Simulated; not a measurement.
Run report: AlHBrCl3, molecular dynamics (part 3 of 3)

The same run, continued: AlHBrCl3; RKS BLYP-D4/def2-SVP.

Geometry of the input (Å):
```
Al -0.3442  0.4264  -0.2661
Cl 1.7678  -0.2819  -0.5475
Cl -1.5668  -0.0989  -1.8646
Cl -0.4281  2.3333  0.5600
H  0.9935  -1.0921  0.6289
Br -0.4223  -1.2869  1.4892
```

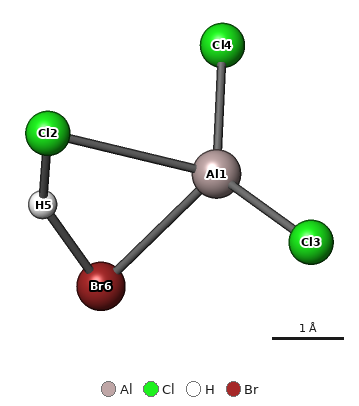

Figure 1. The geometry at step 49 of the log (ball-and-stick view, seen at a tilt; atoms are numbered from 1 in the order of the input).

Trajectory as extended XYZ, continued:
```
6
Properties=species:S:1:pos:R:3:forces:R:3 step=37 time_fs=37.0 energy=-114210.72957 temperature=589.8
Al   -0.4797    0.4579   -0.2417   -0.7046  -0.4676  -0.8820
Cl    1.9186   -0.2749   -0.3823    0.1835   0.7777  -1.0774
Cl   -1.6641   -0.1752   -2.0319    0.9298   0.6414   1.4388
Cl   -0.1204    2.3701    0.6315   -0.4203  -0.3607  -0.3178
H     0.8833   -0.5312    0.5525    1.1858  -1.1616   0.9109
Br   -0.3385   -1.3924    1.5085   -1.1743   0.5708  -0.0724
6
Properties=species:S:1:pos:R:3:forces:R:3 step=38 time_fs=38.0 energy=-114210.74028 temperature=537.3
Al   -0.4839    0.4569   -0.2436   -0.7369  -0.4700  -0.6938
Cl    1.9251   -0.2773   -0.3734    0.5442   0.8428  -1.3642
Cl   -1.6672   -0.1712   -2.0326    0.9319   0.6347   1.4087
Cl   -0.1201    2.3733    0.6319   -0.4147  -0.4266  -0.3644
H     0.9162   -0.5359    0.5326    0.8542  -1.1881   1.1441
Br   -0.3376   -1.3905    1.5085   -1.1787   0.6072  -0.1304
6
Properties=species:S:1:pos:R:3:forces:R:3 step=39 time_fs=39.0 energy=-114210.77172 temperature=572.5
Al   -0.4872    0.4563   -0.2431   -0.6968  -0.4976  -0.5627
Cl    1.9309   -0.2793   -0.3636    0.8028   0.9029  -1.5832
Cl   -1.6698   -0.1673   -2.0330    0.9357   0.6299   1.3963
Cl   -0.1193    2.3761    0.6327   -0.4134  -0.4721  -0.3936
H     0.9497   -0.5514    0.5327    0.5591  -1.1814   1.2994
Br   -0.3378   -1.3885    1.5092   -1.1874   0.6183  -0.1562
6
Properties=species:S:1:pos:R:3:forces:R:3 step=40 time_fs=40.0 energy=-114210.84651 temperature=773.7
Al   -0.4899    0.4576   -0.2412   -0.5730  -0.5713  -0.4609
Cl    1.9371   -0.2800   -0.3554    0.8987   0.9468  -1.6890
Cl   -1.6718   -0.1628   -2.0312    0.9330   0.6247   1.3850
Cl   -0.1176    2.3785    0.6329   -0.4133  -0.4807  -0.4000
H     0.9900   -0.5862    0.5494    0.3427  -1.1332   1.3280
Br   -0.3383   -1.3856    1.5108   -1.1881   0.6136  -0.1631
6
Properties=species:S:1:pos:R:3:forces:R:3 step=41 time_fs=41.0 energy=-114210.95012 temperature=1004.4
Al   -0.4937    0.4581   -0.2406   -0.3919  -0.6405  -0.3226
Cl    1.9451   -0.2792   -0.3487    0.8900   0.9709  -1.7193
Cl   -1.6737   -0.1601   -2.0274    0.9134   0.6147   1.3499
Cl   -0.1145    2.3803    0.6332   -0.4209  -0.5002  -0.4135
H     1.0451   -0.6325    0.5779    0.1715  -1.0568   1.2852
Br   -0.3379   -1.3827    1.5127   -1.1621   0.6118  -0.1797
6
Properties=species:S:1:pos:R:3:forces:R:3 step=42 time_fs=42.0 energy=-114211.05857 temperature=985.3
Al   -0.4989    0.4578   -0.2411   -0.1789  -0.6824  -0.1999
Cl    1.9553   -0.2780   -0.3429    0.6801   0.9176  -1.5473
Cl   -1.6752   -0.1609   -2.0230    0.8833   0.6038   1.3081
Cl   -0.1114    2.3812    0.6328   -0.4372  -0.5236  -0.4271
H     1.0967   -0.6893    0.6114    0.1698  -0.9179   1.0597
Br   -0.3376   -1.3807    1.5144   -1.1172   0.6024  -0.1935
6
Properties=species:S:1:pos:R:3:forces:R:3 step=43 time_fs=43.0 energy=-114211.14284 temperature=643.7
Al   -0.5056    0.4585   -0.2424    0.0389  -0.6980  -0.1322
Cl    1.9648   -0.2773   -0.3388    0.3213   0.7675  -1.1912
Cl   -1.6769   -0.1626   -2.0211    0.8532   0.5958   1.2810
Cl   -0.1092    2.3823    0.6322   -0.4599  -0.5467  -0.4368
H     1.1317   -0.7438    0.6487    0.3172  -0.6990   0.6704
Br   -0.3374   -1.3787    1.5158   -1.0708   0.5804  -0.1911
6
Properties=species:S:1:pos:R:3:forces:R:3 step=44 time_fs=44.0 energy=-114211.18478 temperature=975.8
Al   -0.5141    0.4598   -0.2434    0.2496  -0.6863  -0.1077
Cl    1.9735   -0.2778   -0.3349   -0.0406   0.5840  -0.7998
Cl   -1.6797   -0.1636   -2.0210    0.8253   0.5901   1.2691
Cl   -0.1061    2.3834    0.6337   -0.4896  -0.5776  -0.4494
H     1.1537   -0.7810    0.6950    0.4903  -0.4570   0.2561
Br   -0.3364   -1.3748    1.5174   -1.0350   0.5468  -0.1681
6
Properties=species:S:1:pos:R:3:forces:R:3 step=45 time_fs=45.0 energy=-114211.19864 temperature=864.2
Al   -0.5235    0.4616   -0.2434    0.4568  -0.6827  -0.1099
Cl    1.9821   -0.2786   -0.3302   -0.3380   0.4119  -0.4536
Cl   -1.6816   -0.1636   -2.0209    0.7927   0.5824   1.2583
Cl   -0.1026    2.3824    0.6356   -0.5178  -0.5809  -0.4495
H     1.1715   -0.8174    0.7439    0.6099  -0.2301  -0.1145
Br   -0.3351   -1.3692    1.5193   -1.0036   0.4993  -0.1308
6
Properties=species:S:1:pos:R:3:forces:R:3 step=46 time_fs=46.0 energy=-114211.19389 temperature=848.7
Al   -0.5324    0.4644   -0.2448    0.6321  -0.6849  -0.0860
Cl    1.9906   -0.2787   -0.3251   -0.5221   0.2773  -0.2161
Cl   -1.6826   -0.1623   -2.0219    0.7603   0.5733   1.2407
Cl   -0.1017    2.3821    0.6372   -0.5396  -0.5816  -0.4524
H     1.1929   -0.8569    0.7834    0.6316  -0.0463  -0.3742
Br   -0.3336   -1.3641    1.5212   -0.9622   0.4623  -0.1120
6
Properties=species:S:1:pos:R:3:forces:R:3 step=47 time_fs=47.0 energy=-114211.18048 temperature=664.1
Al   -0.5406    0.4678   -0.2490    0.7660  -0.6700  -0.0008
Cl    1.9997   -0.2790   -0.3204   -0.6077   0.1885  -0.0906
Cl   -1.6831   -0.1597   -2.0233    0.7237   0.5601   1.2015
Cl   -0.1013    2.3830    0.6400   -0.5577  -0.6042  -0.4730
H     1.2144   -0.8900    0.8048    0.6038   0.0804  -0.5176
Br   -0.3314   -1.3597    1.5225   -0.9280   0.4451  -0.1194
6
Properties=species:S:1:pos:R:3:forces:R:3 step=48 time_fs=48.0 energy=-114211.17640 temperature=547.1
Al   -0.5470    0.4694   -0.2546    0.8596  -0.6380   0.1320
Cl    2.0068   -0.2806   -0.3168   -0.6137   0.1441  -0.0606
Cl   -1.6823   -0.1555   -2.0228    0.6748   0.5354   1.1284
Cl   -0.1002    2.3820    0.6428   -0.5692  -0.6262  -0.4989
H     1.2322   -0.9128    0.8080    0.5707   0.1509  -0.5680
Br   -0.3286   -1.3551    1.5226   -0.9222   0.4338  -0.1329
6
Properties=species:S:1:pos:R:3:forces:R:3 step=49 time_fs=49.0 energy=-114211.17791 temperature=708.8
Al   -0.5503    0.4707   -0.2609    0.9269  -0.6022   0.2615
Cl    2.0119   -0.2826   -0.3144   -0.5886   0.1235  -0.0886
Cl   -1.6816   -0.1491   -2.0223    0.6288   0.5066   1.0507
Cl   -0.0979    2.3796    0.6454   -0.5757  -0.6352  -0.5204
H     1.2421   -0.9348    0.7976    0.5525   0.1937  -0.5653
Br   -0.3249   -1.3497    1.5215   -0.9439   0.4137  -0.1379
6
Properties=species:S:1:pos:R:3:forces:R:3 step=50 time_fs=50.0 energy=-114211.18109 temperature=719.8
Al   -0.5527    0.4722   -0.2666    0.9773  -0.5772   0.3800
Cl    2.0167   -0.2852   -0.3145   -0.5586   0.0831  -0.1070
Cl   -1.6819   -0.1412   -2.0229    0.5943   0.4827   0.9880
Cl   -0.0944    2.3772    0.6486   -0.5803  -0.6404  -0.5419
H     1.2580   -0.9681    0.7809    0.5124   0.2574  -0.5662
Br   -0.3221   -1.3444    1.5193   -0.9452   0.3944  -0.1529
6
Properties=species:S:1:pos:R:3:forces:R:3 step=51 time_fs=51.0 energy=-114211.19674 temperature=932.1
Al   -0.5550    0.4729   -0.2704    0.9765  -0.5802   0.5289
Cl    2.0200   -0.2897   -0.3149   -0.4561   0.0467  -0.1503
Cl   -1.6826   -0.1323   -2.0230    0.5679   0.4628   0.9246
Cl   -0.0903    2.3740    0.6528   -0.5759  -0.6396  -0.5680
H     1.2944   -1.0039    0.7572    0.4106   0.3145  -0.5381
Br   -0.3210   -1.3392    1.5172   -0.9230   0.3958  -0.1972
6
Properties=species:S:1:pos:R:3:forces:R:3 step=52 time_fs=52.0 energy=-114211.22099 temperature=924.9
Al   -0.5566    0.4726   -0.2744    0.9446  -0.5844   0.7598
Cl    2.0221   -0.2948   -0.3134   -0.2476   0.0795  -0.2854
Cl   -1.6815   -0.1235   -2.0204    0.5257   0.4363   0.8198
Cl   -0.0865    2.3704    0.6595   -0.5648  -0.6499  -0.6094
H     1.3478   -1.0275    0.7297    0.2515   0.2957  -0.4223
Br   -0.3216   -1.3350    1.5153   -0.9093   0.4229  -0.2625
6
Properties=species:S:1:pos:R:3:forces:R:3 step=53 time_fs=53.0 energy=-114211.23430 temperature=1038.2
Al   -0.5582    0.4716   -0.2796    0.9398  -0.5694   1.0322
Cl    2.0233   -0.2994   -0.3109   -0.0087   0.1823  -0.4725
Cl   -1.6797   -0.1146   -2.0154    0.4574   0.3980   0.6731
Cl   -0.0827    2.3659    0.6674   -0.5561  -0.6676  -0.6560
H     1.4052   -1.0314    0.7188    0.0766   0.2013  -0.2610
Br   -0.3239   -1.3314    1.5131   -0.9088   0.4555  -0.3159
6
Properties=species:S:1:pos:R:3:forces:R:3 step=54 time_fs=54.0 energy=-114211.23131 temperature=915.3
Al   -0.5615    0.4705   -0.2847    0.9712  -0.5537   1.3029
Cl    2.0238   -0.3036   -0.3081    0.2072   0.2975  -0.6570
Cl   -1.6794   -0.1062   -2.0089    0.3722   0.3529   0.5070
Cl   -0.0788    2.3604    0.6738   -0.5504  -0.6737  -0.6935
H     1.4639   -1.0266    0.7244   -0.0833   0.0965  -0.1095
Br   -0.3258   -1.3279    1.5108   -0.9168   0.4805  -0.3499
6
Properties=species:S:1:pos:R:3:forces:R:3 step=55 time_fs=55.0 energy=-114211.21093 temperature=1115.7
Al   -0.5665    0.4685   -0.2907    1.0433  -0.5220   1.6114
Cl    2.0243   -0.3069   -0.3061    0.3942   0.3964  -0.8240
Cl   -1.6800   -0.0990   -2.0013    0.2646   0.2978   0.3100
Cl   -0.0731    2.3551    0.6775   -0.5524  -0.6881  -0.7329
H     1.5322   -1.0204    0.7387   -0.2265   0.0084   0.0217
Br   -0.3268   -1.3250    1.5097   -0.9233   0.5075  -0.3861
6
Properties=species:S:1:pos:R:3:forces:R:3 step=56 time_fs=56.0 energy=-114211.17726 temperature=946.8
Al   -0.5721    0.4641   -0.2969    1.1410  -0.4621   1.9348
Cl    2.0247   -0.3093   -0.3053    0.5399   0.4724  -0.9688
Cl   -1.6814   -0.0942   -1.9939    0.1478   0.2387   0.1032
Cl   -0.0655    2.3490    0.6806   -0.5636  -0.7175  -0.7791
H     1.6027   -1.0128    0.7552   -0.3330  -0.0615   0.1322
Br   -0.3268   -1.3222    1.5099   -0.9322   0.5300  -0.4224
6
Properties=species:S:1:pos:R:3:forces:R:3 step=57 time_fs=57.0 energy=-114211.13348 temperature=1223.1
Al   -0.5791    0.4595   -0.3039    1.2786  -0.3843   2.2915
Cl    2.0260   -0.3115   -0.3063    0.6325   0.4977  -1.0423
Cl   -1.6823   -0.0913   -1.9859    0.0039   0.1685  -0.1404
Cl   -0.0590    2.3427    0.6831   -0.5778  -0.7476  -0.8260
H     1.6737   -1.0075    0.7716   -0.3945  -0.0814   0.1743
Br   -0.3264   -1.3183    1.5103   -0.9426   0.5471  -0.4571
6
Properties=species:S:1:pos:R:3:forces:R:3 step=58 time_fs=58.0 energy=-114211.07433 temperature=1394.1
Al   -0.5881    0.4552   -0.3117    1.4516  -0.2995   2.7097
Cl    2.0283   -0.3143   -0.3075    0.7223   0.5305  -1.1334
Cl   -1.6823   -0.0878   -1.9772   -0.1783   0.0790  -0.4425
Cl   -0.0539    2.3366    0.6824   -0.5890  -0.7681  -0.8679
H     1.7547   -1.0056    0.7832   -0.4414  -0.1093   0.2338
Br   -0.3252   -1.3132    1.5113   -0.9652   0.5674  -0.4998
6
Properties=species:S:1:pos:R:3:forces:R:3 step=59 time_fs=59.0 energy=-114211.00417 temperature=1582.3
Al   -0.5990    0.4497   -0.3193    1.6497  -0.2019   3.1611
Cl    2.0318   -0.3178   -0.3090    0.8143   0.6509  -1.3635
Cl   -1.6834   -0.0838   -1.9684   -0.3893  -0.0263  -0.7868
Cl   -0.0503    2.3292    0.6792   -0.5978  -0.7791  -0.9022
H     1.8319   -1.0044    0.7820   -0.4806  -0.2333   0.4439
Br   -0.3236   -1.3076    1.5139   -0.9963   0.5895  -0.5526
6
Properties=species:S:1:pos:R:3:forces:R:3 step=60 time_fs=60.0 energy=-114210.92329 temperature=1344.7
Al   -0.6099    0.4459   -0.3259    1.8286  -0.1269   3.5814
Cl    2.0365   -0.3211   -0.3118    0.8876   0.9023  -1.8075
Cl   -1.6847   -0.0804   -1.9608   -0.5894  -0.1249  -1.1138
Cl   -0.0474    2.3216    0.6762   -0.6011  -0.7721  -0.9273
H     1.9060   -0.9934    0.7726   -0.5052  -0.4982   0.8834
Br   -0.3226   -1.3013    1.5173   -1.0206   0.6198  -0.6162
```

Key numbers:

- outcome: finished
- mean temperature over the second half: 931 K
- trajectory: 60 steps, 60 fs
- ensemble: nvt_langevin
- temperature in the input: 1500 K
- time step: 1.0 fs
- potential energy (last step): −114210.9236 eV
- mean-field energy (last step): −114210.4168 eV
- dispersion energy (last step): −0.5068 eV
- SCF solution under orbital rotations (last step): stable
- largest force (length of the vector) (last step): 4.023 eV/Å
- dipole moment (last step): 1.95 D
- hardware: 8 threads of Arm Neoverse V1, 23 GiB of memory available, shared host
- wall time: 40 s (CPU time 4.5 min)
- peak memory: 0.54 GiB

Notes:

So short a trajectory is not equilibrated. The logged temperature at the start can lie below the typed one, since it is counted over all degrees of freedom. The mean temperature stays far from the 1500 K of the thermostat over the second half: the run isn't equilibrated.
